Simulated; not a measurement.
## Electronic structure of AlClFH5N2 in real space

The calculation's input:

```
crystal:
  periodic: [false, false, false]
  atoms:
    - { symbol: Al, position_ang: [0.006412, -0.1346, -0.110568] }
    - { symbol: Cl, position_ang: [-0.018391, -0.378915, 2.078577] }
    - { symbol: "N", position_ang: [1.580904, -0.096841, -0.901244] }
    - { symbol: H, position_ang: [1.734924, -0.146256, -1.904999] }
    - { symbol: H, position_ang: [2.4639, 0.053715, -0.419954] }
    - { symbol: "N", position_ang: [-1.556468, -0.24411, -0.919581] }
    - { symbol: H, position_ang: [-2.430735, -0.431881, -0.439251] }
    - { symbol: H, position_ang: [-1.735566, -0.044917, -1.898169] }
    - { symbol: F, position_ang: [0.072677, 2.556941, 0.913278] }
    - { symbol: H, position_ang: [0.038144, 2.162663, 1.752711] }
basis:
  gaussian: { orbitals: def2-SVP }
hamiltonian:
  xc: r2scan
  dispersion: d4
relax:
  f_tol: 0.03
  max_steps: 50
output:
  orbitals: {}
```

Command:

```sh
dft run input.yaml --threads 4 --pin off --max-ram 5120MiB --backend cpu --events-out ev --progress --plain --runs-dir out
```

The fields are those of the run's last geometry, not of the input's.

These are results of RKS r2SCAN-D4/def2-SVP, not measurements.

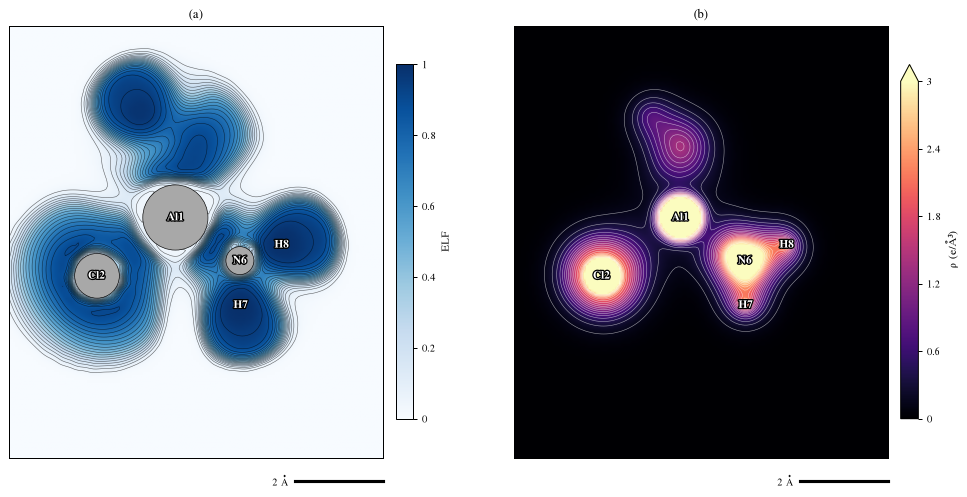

Figure 1. (a) ELF; (b) electron density on the plane of atoms Cl2, Al1 and N6. Grey discs cover the atomic cores in the ELF map.

**Read the bonding off the picture.**

The plane passes through Al, Cl, N and H nuclei. Al–N (1.77 Å): ρ is about 0.84 e/Å³ halfway; the ELF peaks at about 0.90 in the valence shell of N, 0.7 Å from its nucleus, and is about 0.60 at the midpoint. Al–Cl (2.23 Å): the density is about 0.56 e/Å³ at the midpoint; the ELF peaks at about 0.90 in the valence shell of Cl, 1.0 Å from its nucleus, and is about 0.80 at the midpoint. N–H (1.01 Å): ρ is about 2.7 e/Å³ halfway; the ELF climbs to about 1 towards the hydrogen, as it does in any bond to H: a covalent bond by its length. The ELF also peaks beside Cl2, away from the bonds: lone-pair regions.

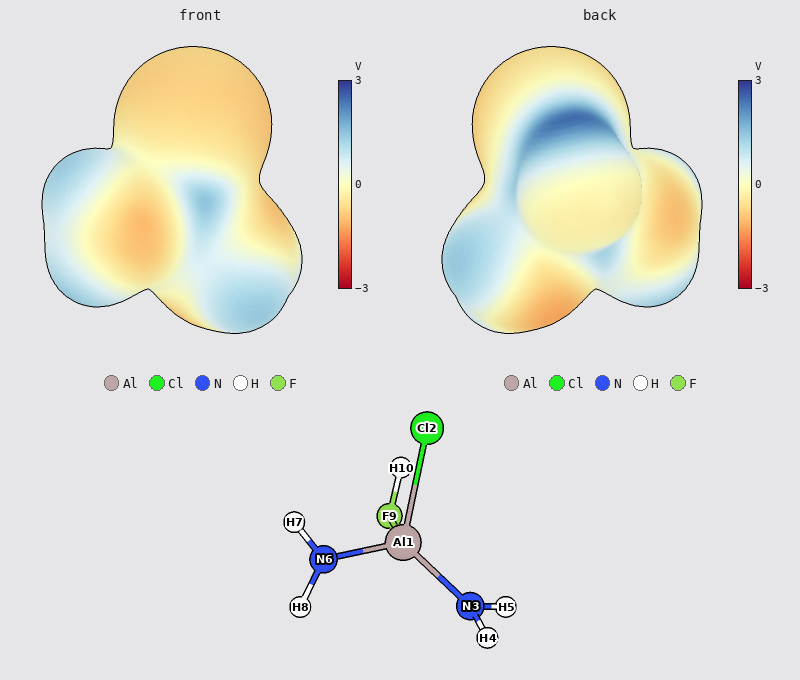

Figure 2. The molecular electrostatic potential painted on the density surface at 0.002 e/bohr³, seen from the front and from behind; red is negative and blue positive. The bare structure is drawn below in the same view.

**Which sites attract a positive test charge, and which a negative one?**

A positive charge is drawn to the negative regions and a negative charge to the positive ones. The most negative region (about −1.1 V, or −25 kcal/mol for a unit charge) lies over N3, the most positive (about +2.4 V, or +55 kcal/mol for a unit charge) over H10. N3 is a likely acceptor of a hydrogen bond.

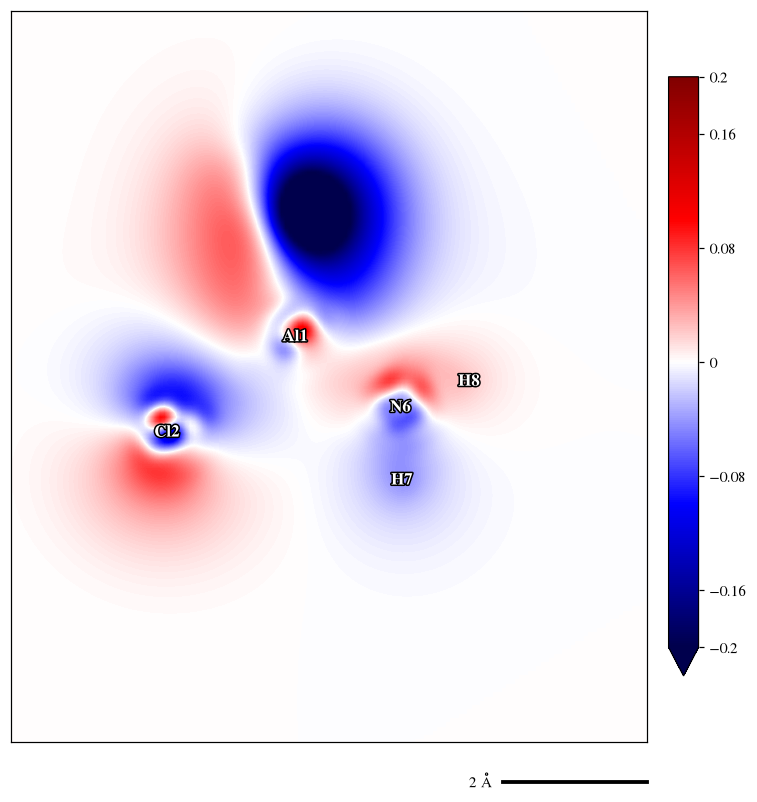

Figure 3. The HOMO−1 on the plane of atoms Cl2, Al1 and N6 (values in Å⁻³ᐟ²; the overall sign is arbitrary).

**What is the character of this orbital?**

Its weight (Hirshfeld) is mainly on N6 (about 45 %), N3 (about 25 %) and Al1 (about 15 %); largely a combination of lone pairs on N6 and N3. Its energy is −5.89 eV.

Run time: the r2SCAN-D4/def2-SVP relaxation behind this (10 atoms in its input) took 27 s of wall time on 4 threads of Arm Neoverse V1, with a peak memory of 0.18 GiB. The host was shared, so the time is rough. The program was a development build.
